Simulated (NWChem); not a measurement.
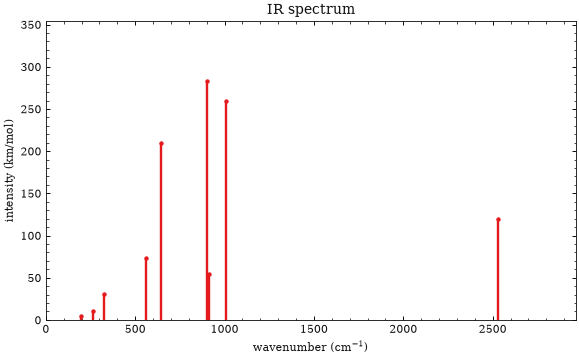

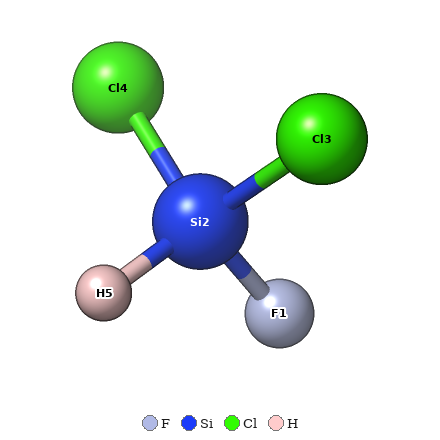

Infrared spectrum of SiHCl₂F, SMILES F[SiH](Cl)Cl. Unscaled harmonic wavenumbers and double-harmonic intensities, HF/6-31G(d) with NWChem, at a geometry relaxed at this level, isolated molecule.

Which lines are the most intense?

901.2 cm⁻¹ (283.0 km/mol), 1007.1 cm⁻¹ (258.8 km/mol) and 645.4 cm⁻¹ (210.0 km/mol).

Which is the highest mode?

2527.6 cm⁻¹ (120.1 km/mol).

Known limits of this run: double-zeta basis; Hartree-Fock puts harmonic wavenumbers well above measured bands, often by about a tenth and by far more where static correlation matters.

Time and hardware: the NWChem run behind this (5 atoms in its input) took 1.8 min (wall time) on one thread of AMD EPYC 7R43 (Zen 3). The command was `nwchem mol.nw > mol.out`. The host was shared, so the time is rough.
